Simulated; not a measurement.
# MgI2 (model cell, started as fluorite): phonons and vibrational spectra, part 2 of 2

Wanted: vibrations and spectra of MgI2 (model cell, started as fluorite); the cell is already relaxed. After the zone centre comes a 2×2×2 q mesh on a 12×12×12 k mesh.

DFT PBEsol, scalar-relativistic, plane waves, PAW.

So far. Step 2 (Zone-centre response): Before it was imposed, the acoustic sum rule was missed by 4.7e-6 eV/Å² and the charge sum rule by 6.0e-4 e. Small misses are needed for a sound result but don't prove that mesh and cutoff are converged. The lowest optical mode is real, 41.9 cm⁻¹.

The structure was built from a prototype and need not be the compound's stable phase.

### Step 3. The dispersion

Stability and thermal properties need the whole zone. Linear response on a 2×2×2 q mesh gives force constants as far as a supercell of that size would, and the tensors from the zone-centre run are typed in so that the long-range dipole term is interpolated apart.

Input file input.yaml:

```yaml
crystal:
  lattice:
    - [0.0, 3.7074529804, 3.7074529804]
    - [3.7074529804, 0.0, 3.7074529804]
    - [3.7074529804, 3.7074529804, 0.0]
  atoms:
    - { symbol: Mg, position: [0.0, 0.0, 0.0] }
    - { symbol: I, position: [0.25, 0.25, 0.25] }
    - { symbol: I, position: [0.75, 0.75, 0.75] }
kpoints:
  mp_grid: { grid: [12, 12, 12] }
hamiltonian:
  xc: pbesol
scf:
  occupations: { method: fixed }
output:
  eigenvalues: true
phonons:
  method: dfpt
  qmesh: [2, 2, 2]
  temperatures: { t_max: 1000, t_step: 50 }
  qpath:
    path:
      - [[0.0, 0.0, 0.0], [0.5, 0.0, 0.5], [0.625, 0.25, 0.625]]
      - [[0.375, 0.375, 0.75], [0.0, 0.0, 0.0], [0.5, 0.5, 0.5], [0.5, 0.25, 0.75], [0.5, 0.0, 0.5]]
    npoints: 10
  non_analytic_term:
    high_frequency_dielectric_tensor: [[5.4922, 0.0, 0.0], [0.0, 5.4922, 0.0], [0.0, 0.0, 5.4922]]
    born_effective_charges:
      - { species: Mg, tensor: [[2.9083, 0.0, 0.0], [0.0, 2.9083, 0.0], [0.0, 0.0, 2.9083]] }
      - { species: I, tensor: [[-1.4541, 0.0, 0.0], [0.0, -1.4541, 0.0], [0.0, 0.0, -1.4541]] }
      - { species: I, tensor: [[-1.4541, 0.0, 0.0], [0.0, -1.4541, 0.0], [0.0, 0.0, -1.4541]] }
    source: "zone-centre run at this cell"
```

Started as:

```console
> dft run input.yaml --threads 4 --pin off --max-ram 7168MiB --backend cpu --events-out ev --progress --plain --runs-dir out
```

Numbers of over 12 decimals in the logs are rounded to 6 here.

Output:

```text
Warning: phonons: the dynamical matrix that this run interpolates holds no multipole term above the dipole-dipole one, and a site of this crystal is no centre of inversion, so its interpolated transverse optical and acoustic branches and sound speeds can stay off near Gamma, and the density of states and the thermodynamics with them. What a run solves at a wave vector of phonons.qpoints, Gamma apart, where the deck admits one, is free of this, and under fd what a larger phonons.supercell samples
[...]
Crystal: 3 atoms, lattice volume = 101.919 Å³
Basis set: ecut = 420 eV, 1989 PW (Γ), exchange–correlation on 72×72×72 points (8 copies of the dense FFT grid, shifted against one another)
Bands: 27, of which v1, the nominal top of the filled ones, is band 22 counted from 1 (21 counted from 0)
Symmetry: 48 space group operations
k-points: 72 of 1728
[...]
SCF iter   1: F=—  HF=-16778.578345 eV  |F-HF|=—  |Δ(HF+E_count)|=         —  Δρ=2.15e-3  dr2=2.94e-3  ethr=1.77e-3  ⟨swp⟩=5.2  Hψ=7415  notcnv=0  defer=193
[...]
SCF iter   9: F=-16778.577005 eV  HF=-16778.577005 eV  |F-HF|=7.28e-12  |Δ(HF+E_count)|=  7.28e-12  Δρ=7.45e-9  dr2=8.94e-14  ethr=1.00e-12  ⟨swp⟩=13.4  Hψ=11837  notcnv=0
SCF 1 converged in 9 iterations: F = -16778.577005 eV  dr2 = 8.94e-14
[...]
NSCF: frozen V_eff on 72 k-points
[...]
DFPT response loops at q = (0, 0, 0) (fractional): preconditioner auto → Resta (q_TF=auto, 2.372 Å⁻¹)  ε∞=9.7 (no band partly filled); β = 1.00, the filter's whole step (`scf.mixing.beta` (0.50) is not read by the response loops at its default; to damp them type it under 1.00, their step now; it binds the ground state too); Broyden in place of MSR1
[...]
SCF converged after 9 iterations
Free energy (F): -16778.577005 eV
[...]
Internal energy: -16778.577005 eV  (E = F + TS)
E sigma→0 (E₀):  -16778.577005 eV
Fermi energy:    6.206897 eV
[...]
--- Band table (eV; the first three rows and the last of 72) ---
  k-point 0: bands = [... 18 lower, 3.0326, 5.0087, 5.0087, 5.0087, 6.8471, 9.1345, 9.1345, 9.1345, ... 1 higher]
  k-point 1: bands = [... 18 lower, 3.0446, 4.7664, 4.9359, 4.9359, 7.1526, 9.1827, 9.2123, 9.2123, ... 1 higher]
  k-point 2: bands = [... 18 lower, 3.0828, 4.3219, 4.7402, 4.7402, 7.7342, 9.4201, 9.4463, 9.4463, ... 1 higher]
  k-point 71: bands = [... 18 lower, 3.5908, 3.5908, 5.8471, 5.9929, 8.1056, 10.1377, 11.6131, 11.6131, ... 1 higher]
--- Phonons (Γ-DFPT): 2 representative perturbations + reference (Σ response iterations 6) ---
  ASR residual: 2.114e-5 → 0.000e0 eV/Å²; symmetrization residual: 1.336e-6 eV/Å²
  ASR residual per site (eV/Å²): 2.11e-5 2.07e-5 2.07e-5
  Γ frequencies (cm⁻¹): 0.00 0.00 0.00 41.90 41.90 41.90 84.32 84.32 84.32
--- Phonons (arbitrary-q DFPT): 3 irreducible q on the 2×2×2 mesh ---
  q = [0.0000, 0.0000, 0.0000] (star 1, of the zone-centre solve; hermiticity 1.58e-6, symmetrization 1.71e-11): -0.00 0.00 0.00 41.90 41.90 41.90 84.32 84.32 84.32
  q = [0.0000, 0.0000, -0.5000] (star 4, 2 solved perturbations on 476 of 1728 k-point pairs; hermiticity 2.45e-5, symmetrization 4.82e-6): -45.90 -45.90 43.91 70.85 70.85 72.06 72.06 75.88 129.93
  q = [0.0000, -0.5000, -0.5000] (star 3, 4 solved perturbations in 886 linear systems a pass and spin channel, the states on 280 of 1728 k-point pairs; hermiticity 1.13e-6, symmetrization 1.02e-8): -96.03 -61.89 -61.89 -57.47 -57.47 103.81 103.81 116.40 199.94
  sum rule: each row above includes the acoustic sum rule's correction from the zone centre's row sums; it moved no ω² by more than (0.49 cm⁻¹)²
  mesh force constants: q→R imaginary residual 1.36e-16; ASR residual 2.114e-5 → 0.000e0 eV/Å²; symmetrization residual 2.665e-15 eV/Å²
  interpolated dispersion: 63 rows × 9 modes
  density of states and harmonic sums: on the 16×16×16 q-mesh, interpolated from the force constants of a 2×2×2 supercell (with the dipole–dipole term of supplied tensors)
  largest difference from the sums on the solved wave vectors: F 7.43e-2 eV, S 8.93e-5 and C_V 1.50e-5 eV/K
  zero-point energy: 0.032211 eV/cell   skipped modes (ω ≤ 0): 439, of them read as no rigid motion or as one in doubt: 436 (3.075e0 modes/cell left out, lowest -96.03 cm⁻¹)   left out of the sums: 3.42e-1 of the cell's modes: C_V's classical limit lies that fraction below 3 k_B per atom; for a crystal, a wire or a layer, F and S can be off by more, and a phonons.interpolated_qmesh denser along its periods is the remedy for the sampling
```

Elapsed: 99 s, on 4 threads of Intel Xeon Platinum 8488C (Sapphire Rapids), shared host; peak memory 2.9 GiB.

Numbers from this step:

```yaml
sum_rule_residual_before_enforcement: 2.11e-5 eV/Å²
lowest_frequency_on_the_path: -96.03 cm⁻¹
highest_frequency_on_the_path_or_at_a_solved_wavevector: 199.9 cm⁻¹
lowest_mode_on_the_q_mesh_acoustic_modes_at_gamma_apart: -96.03 cm⁻¹
```

Frequencies (cm⁻¹) solved at each irreducible wavevector; negative means imaginary. Frequencies by wavevector, by row:

```
q in reciprocal lattice units  star  mode 1  mode 2  mode 3  mode 4  mode 5  mode 6  mode 7  mode 8  mode 9
                        0 0 0     1       0       0       0    41.9    41.9    41.9    84.3    84.3    84.3
                     0 0 -0.5     4   -45.9   -45.9    43.9    70.8    70.8    72.1    72.1    75.9   129.9
                  0 -0.5 -0.5     3     -96   -61.9   -61.9   -57.5   -57.5   103.8   103.8   116.4   199.9
```

Interpolated from a 2×2×2 q mesh, with the LO-TO term (at Γ the limit along the path; where Γ stands inside the path, tables give the limit on arrival). The phonon branches at the labelled points (cm⁻¹):

```
    point  branch 1  branch 2  branch 3  branch 4  branch 5  branch 6  branch 7  branch 8  branch 9
        Γ         0         0         0        42        42        84        84        84       188
        X       -96       -62       -62       -58       -58       104       104       116       200
        U       -84       -43       -42       -42        37        98       101       116       158
jump to K       -84       -43       -42       -42        37        98       101       116       158
        Γ         0         0         0        42        42        84        84        84       188
        L       -46       -46        44        71        71        72        72        76       130
        W       -77       -76       -69        63        63       113       114       123       123
        X       -96       -62       -62       -58       -58       104       104       116       200
```

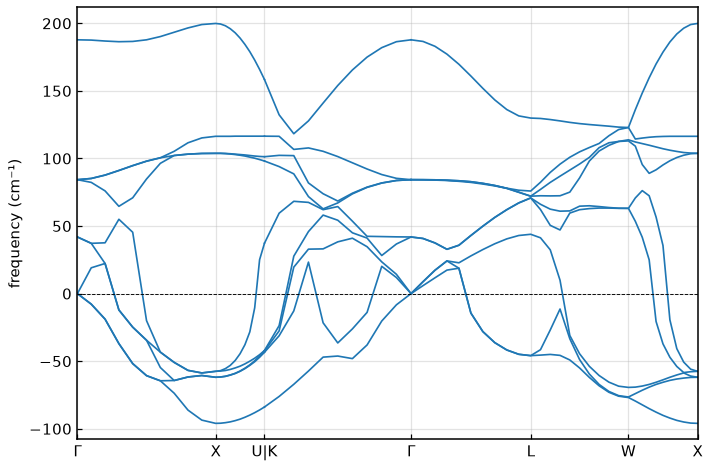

Phonon branches along the path.

The phonon density of states has structure finer than the step of the table below, so its rows give means over 20 cm⁻¹, whole bins alone (the curve runs from -97.5 to 202 cm⁻¹). Peaks (cm⁻¹: height): -57.5: 0.072, 52.5: 0.0469, 102.5: 0.0966, 127.5: 0.0242.

Tetrahedra on a 16×16×16 mesh, mean over bins of 5 cm-1. Interpolated from a 2×2×2 q mesh. Table of phonon density of states by wavenumber; means over each step:

```
wavenumber (cm⁻¹)  phonon density of states (1/cm⁻¹/cell)
              -80                                  0.0140
              -60                                  0.0575
              -40                                  0.0512
              -20                                  0.0227
                0                                  0.0152
               20                                  0.0196
               40                                  0.0300
               60                                  0.0403
               80                                  0.0509
              100                                  0.0803
              120                                  0.0241
              140                                  0.0165
              160                                  0.0131
              180                                  0.0114
```

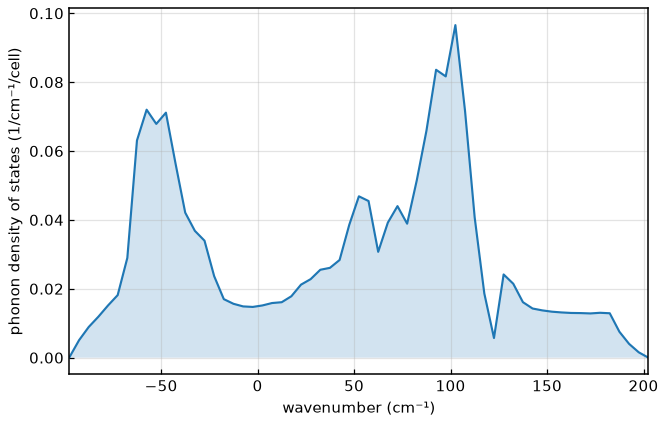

Phonon density of states against wavenumber.

The partial phonon density of states has structure finer than the step of the table below, so its rows give means over 20 cm⁻¹, whole bins alone (the curve runs from -105 to 215 cm⁻¹). Peaks (cm⁻¹: height): I -60.5: 0.0343, 56.3: 0.0406, 102.6: 0.0880; Mg -46.4: 0.0416, -12.2: 0.014, 40.2: 0.0124, 54.3: 0.0149, 92.5: 0.00916, 128.8: 0.0183, 159.0: 0.0162.

Phonopy on the run's constants, 13x13x13 mesh, Gaussian sigma 2.3 cm-1. Interpolated from a 2×2×2 q mesh. The partial phonon density of states by wavenumber; means over each step; values in 1/cm⁻¹/cell:

```
wavenumber (cm⁻¹)        I       Mg
              -80   0.0137   3.2e-4
              -60   0.0293   0.0295
              -40   0.0264   0.0267
              -20   0.0160   0.0102
                0  0.00417  0.00284
               20   0.0113  0.00515
               40   0.0233  0.00892
               60   0.0332  0.00894
               80   0.0452  0.00588
              100   0.0737  0.00693
              120   0.0178  0.00684
              140  0.00247   0.0131
              160  0.00107   0.0120
              180   6.5e-4   0.0108
              200   2.3e-5  0.00182
```

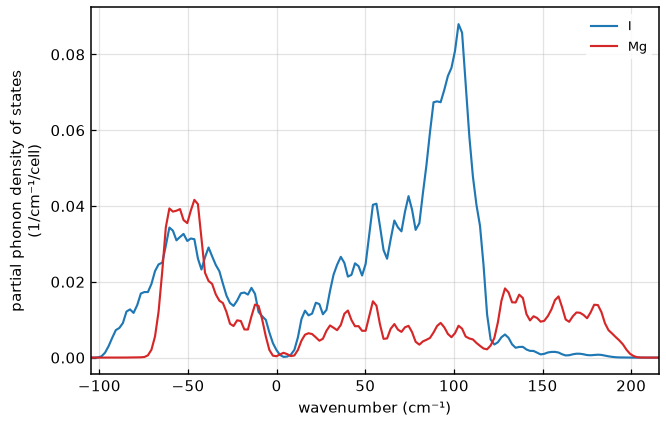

Partial phonon density of states against wavenumber.

Symmetry leaves 3 wavevectors to solve. The lowest mode among them, the acoustic zeros apart, lies at q = (0, -0.5, -0.5) and is imaginary, 96.0i cm⁻¹, so the energy falls along it.

### Step 4. Another isotope

An isotope changes the mass and not the force constants, so no new electronic calculation is needed; the shifts show which modes move this element.

The same force constants with the mass of Mg changed from 24.305 to 25.983 u (phonopy, no LO-TO term). Both lists are sorted by frequency; levels can cross, so a row need not hold one and the same mode. Modes under 3 cm⁻¹ are left out. Isotope shifts, by row:

```
          q  rank  natural mass (cm⁻¹)  changed mass (cm⁻¹)
      0 0 0     4                 41.9                40.65
      0 0 0     5                 41.9                40.65
      0 0 0     6                 41.9                40.65
      0 0 0     7                84.32                84.32
      0 0 0     8                84.32                84.32
      0 0 0     9                84.32                84.32
   0 0 -0.5     1                -45.9               -44.43
   0 0 -0.5     2                -45.9               -44.43
   0 0 -0.5     3                43.91                43.54
   0 0 -0.5     4                70.85                70.85
   0 0 -0.5     5                70.85                70.85
   0 0 -0.5     6                72.06                   72
   0 0 -0.5     7                72.06                   72
   0 0 -0.5     8                75.88                75.88
   0 0 -0.5     9                129.9                126.7
0 -0.5 -0.5     1               -96.03               -96.03
0 -0.5 -0.5     2               -61.89               -61.89
0 -0.5 -0.5     3               -61.89               -61.89
0 -0.5 -0.5     4               -57.47               -55.58
0 -0.5 -0.5     5               -57.47               -55.58
0 -0.5 -0.5     6                103.8                103.8
0 -0.5 -0.5     7                103.8                103.8
0 -0.5 -0.5     8                116.4                116.4
0 -0.5 -0.5     9                199.9                193.4
```

A mode of this element alone would shift by -3.28 %. The highest zone-centre frequency without the field goes from 84.3 to 84.3 cm⁻¹ (+0.0 %). The product of the frequency ratios over all optical modes at Γ is 0.913; the product rule, (m/m′)^(3k/2) (M′/M)^(3/2) with k = 1 such atoms and M the mass of the cell, gives 0.913.

### Step 5. Summary of results

- space group (within 0.01 Å): Fm-3m
- volume per atom: 34.0 Å³
- gap on the k-mesh: 0.640 eV
- highest optical mode at the zone centre (no LO-TO term): 84.3 cm⁻¹
- top of the zone-centre spectrum with the field: 188 cm⁻¹
- lowest optical zone-centre mode: 41.9 cm⁻¹
- mean high-frequency dielectric constant: 5.49
- mean static dielectric constant: 110
- largest Born charge (third of the trace): 2.91 e
- lowest mode on the q mesh (acoustic modes at Γ apart): -96.0 cm⁻¹
- highest frequency on the path or at a solved wavevector: 200 cm⁻¹
- imaginary modes on the 2×2×2 q mesh: yes

Modes are clearly imaginary (beyond 10i cm⁻¹) at 2 of the 3 irreducible wavevectors, most at q = (0, -0.5, -0.5) (96.0i cm⁻¹), so this structure is not a minimum of the energy. Without the field, the optical modes at Γ span 42 to 84 cm⁻¹. The highest mode in this list at Γ, 84.3 cm⁻¹, is mostly motion of I (100 % of the kinetic energy). With the macroscopic field of the longitudinal modes the top of the zone-centre spectrum lies at 188 cm⁻¹, against 84 cm⁻¹ without it. Lattice motion raises the mean dielectric constant from 5.492 to 110.3. The strongest infrared line is at 42 cm⁻¹. Averaged over orientations, the strongest Raman line at 532 nm and 300 K is at 84 cm⁻¹. The tensors are the static, non-resonant ones, while 532 nm light (2.33 eV) lies above the computed gap. The program warns that the interpolation holds no quadrupole term, so branches close to Γ can be off in this crystal. Spin-orbit coupling is left out, which can matter for the heavy elements here. The starting cell was built on a prototype and not taken from a measurement, so the phase need not exist. These are harmonic frequencies at zero temperature: anharmonic shifts, linewidths and thermal expansion are left out.

[Logs are printed without paths, hosts, clocks, repeated set-up lines and the standing remarks that a program may print on its own settings, such as how far it seeks lower states.]

[Hosts, paths, dates, database ids (printed as entryN), source tags and the programs' standing remarks are cut or masked in the printed files.]
